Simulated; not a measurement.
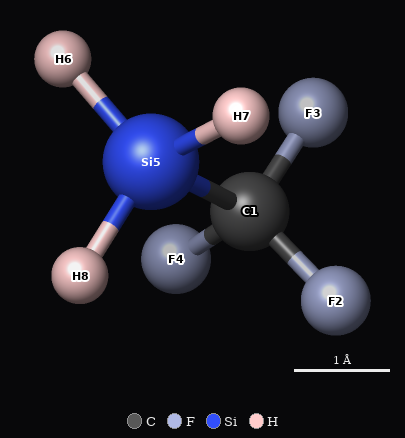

Fig. 1: The input geometry of the first run (ball-and-stick view, seen at a tilt; atoms are numbered from 1 in the order of the input). Bond lengths as drawn: C–F 1.34 Å, C–Si 1.93 Å and H–Si 1.49 Å.

**CH$_{3}$F$_{3}$Si: a changed input and its effect**

System: CH$_{3}$F$_{3}$Si.
Method of the first run: RKS PBE0-D4/def2-SVP.

The geometry comes from this level: PBE0-D4/def2-SVP. Text and figures count atoms from 1; the logs count them from 0 in places.

### Input file, the first run
```yaml
crystal:
  periodic: [false, false, false]
  atoms:
    - {symbol: C, position_ang: [0.002382, -0.003059, 0.950725]}
    - {symbol: F, position_ang: [-1.238745, 0.099363, 1.447847]}
    - {symbol: F, position_ang: [0.714675, 1.019575, 1.445663]}
    - {symbol: F, position_ang: [0.534846, -1.132193, 1.440017]}
    - {symbol: Si, position_ang: [-0.002435, 0.002958, -0.982152]}
    - {symbol: H, position_ang: [1.413396, -0.051342, -1.437817]}
    - {symbol: H, position_ang: [-0.663735, 1.259485, -1.428187]}
    - {symbol: H, position_ang: [-0.760384, -1.194787, -1.436097]}
basis:
  gaussian: {orbitals: def2-SVP, initial_orbitals: start.molden}
hamiltonian: {xc: pbe0, dispersion: d4}
scf: {omitted_lower_state_checks: [starts]}
output: {orbitals: {seedname: orbitals}}
```

Command:
```bash
dft run in.yaml --threads 2 --pin off --events-out ev --progress --plain --max-ram 4352MiB
```

Hardware: 2 threads of AMD EPYC, 149 GiB of memory available, shared host.

### Output (the first run)
```
Functional definition: PBE0
  parameter a = 0.25
  parameter kappa = 0.804
  parameter beta = 0.06672455060314922
  exchange = (1 - a)*pbe_x(kappa = kappa, mu = beta*pi^2/3) + a*exact_x
  correlation = pbe_c(beta = beta)
these checks for a lower state are left out or cut short: starts
859 factors; integrals over basis functions are off by at most 1.2e-3 eV
mean field evaluation 1: about -17091.6556 eV, gradient 1.0e1 eV
mean field evaluation 2: about -17091.8388 eV, gradient 1.3e-1 eV
mean field evaluation 4: about -17091.9815 eV, gradient 6.4e-4 eV
mean field -17091.98146313 eV, -628.1187334089 hartree, gradient 1.5e-5 eV, S^2 0.000000; 0 other end points of the search recorded, 0 dependent functions left out
reference -17091.98148188 eV, -628.1187340980 hartree; 25, 25 occupied and 64, 64 virtual orbitals, 859 factors
Total energy: -17092.09422618 eV, -628.1228773745 hartree
Checks for a lower state left out: starts
```

For the second run the input was changed thus:
```diff
-hamiltonian: {xc: pbe0, dispersion: d4}
+hamiltonian: {xc: pbe, dispersion: d4}
```

What does this change do to the results?

The total energies belong to different models, so their difference says nothing on which is more stable or more accurate. The HOMO goes from −9.48 to −7.78 eV. The LUMO goes from 0.51 to −0.29 eV.

### Output (the second run)
```
Functional definition: PBE
  parameter kappa = 0.804
  parameter beta = 0.06672455060314922
  exchange = pbe_x(kappa = kappa, mu = beta*pi^2/3)
  correlation = pbe_c(beta = beta)
these checks for a lower state are left out or cut short: starts
972 factors; their error is unknown
mean field evaluation 1: about -17090.9303 eV, gradient 1.1e1 eV
mean field evaluation 2: about -17091.2026 eV, gradient 2.1e-1 eV
mean field evaluation 4: about -17091.1224 eV, gradient 3.2e-4 eV
mean field -17091.12237511 eV, -628.0871625063 hartree, gradient 8.3e-6 eV, S^2 0.000000; 0 other end points of the search recorded, 0 dependent functions left out
reference -17091.12240015 eV, -628.0871634267 hartree; 25, 25 occupied and 64, 64 virtual orbitals, 972 factors
Total energy: -17091.25788446 eV, -628.0921423831 hartree
Checks for a lower state left out: starts
```

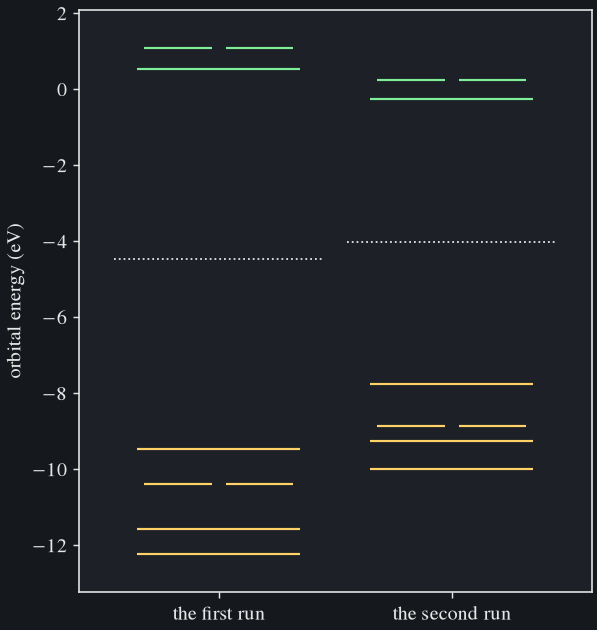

Fig. 2: The five highest filled and three lowest empty orbital energies of the two runs; the dotted lines part filled from empty levels. The HOMO–LUMO gap is 9.99 eV in the first run and 7.49 eV in the second run.

### The two runs side by side

| quantity | the first run | the second run |
| --- | --- | --- |
| outcome | converged | converged |
| total energy (hartree) | −628.122877 | −628.092142 |
| HOMO (eV) | −9.48 | −7.78 |
| LUMO (eV) | 0.51 | −0.29 |
| basis functions | 89 | 89 |

Run times: of two timed runs behind this (inputs of 8 atoms), the shorter needed 0.5 s of wall time and the longer 0.65 s, on 2 threads of AMD EPYC 9R45. Among them: PBE0-D4/def2-SVP single point, 0.65 s. The machines were shared, so the times are rough. The program was a development build.
